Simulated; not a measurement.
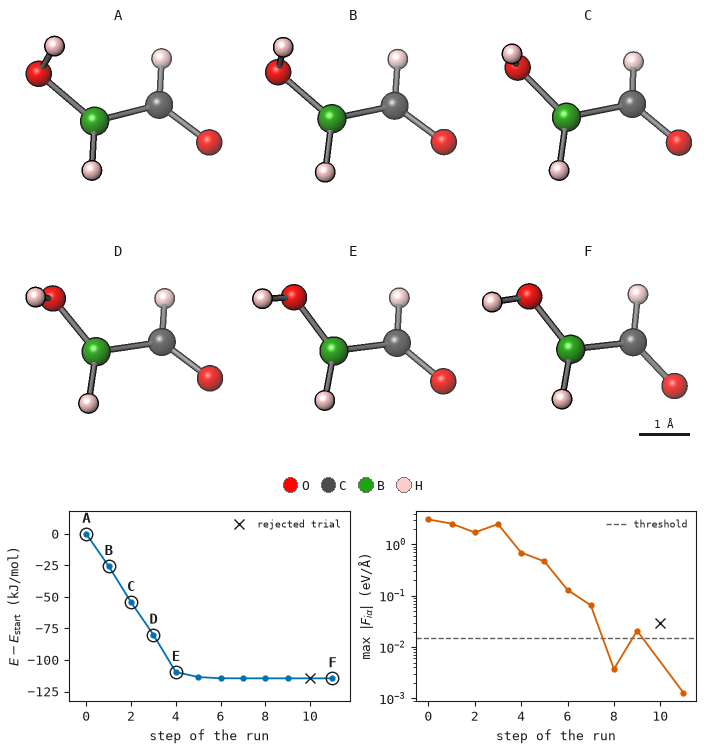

Frames of a relaxation of CH$_{3}$BO$_{2}$, marked on the history of the run. A ball-and-stick model, seen at a tilt.

The run was meant to prepare an end point of a later path (torsion) calculation, from a guessed geometry; whether the relaxed structure still is that end point isn't judged here.

All numbers below come from RKS r2SCAN/def2-SVP. (no spin polarisation; force threshold 0.015 eV/Å; at most 40 steps)

Describe the path.

Answer. The largest move after the best rigid fit is that of an H atom, 0.77 Å. Largest moves by element: H 0.77 Å, O 0.50 Å, B 0.25 Å, C 0.09 Å. Among the contacts that change: B–O 1.472 → 1.348 Å, H–O 1.031 → 0.966 Å, B–C 1.556 → 1.604 Å, C–O 1.257 → 1.216 Å. Bond angles that change, for instance: B–O–H 99.3° → 114.0°, C–B–O 121.8° → 115.8°, O–B–H 117.4° → 122.6°. Among other motions, groups turn about B–O by about 90°. The energy falls by 114.5 kJ/mol in 10 accepted moves (11 points after the start). Largest force component: 3.1 eV/Å at the start, 0.0013 eV/Å at the end. The line search rejected the trial step at point 10 of the run, counted from 0. The forces were under the threshold at step 8 (counted from 0), but the run went on from there. Cost: 31 s on 1 thread of Intel(R) Xeon(R) Processor @ 2.70GHz, with other jobs on the host, peak memory 0.14 GiB. From step 0 to 1: an H atom moves most (0.14 Å), energy −25.6 kJ/mol. From step 1 to 2: an H atom moves most (0.19 Å), energy −28.5 kJ/mol. From step 2 to 3: an H atom moves most (0.19 Å), energy −25.9 kJ/mol. From step 3 to 4: an H atom moves most (0.20 Å), energy −29.5 kJ/mol. From step 4 to 11: an O atom moves most (0.22 Å), energy −5.04 kJ/mol.

```tsv
step	E − E(0), kJ/mol	largest force component, eV/Å	note
0	0.00	3.0676	
1	-25.55	2.5390	
2	-54.10	1.7089	
3	-79.95	2.4862	
4	-109.47	0.6921	
5	-113.47	0.4677	
6	-114.44	0.1297	
7	-114.49	0.0653	
8	-114.51	0.0037	
9	-114.51	0.0208	
10	-114.51	0.0296	rejected
11	-114.51	0.0013
```
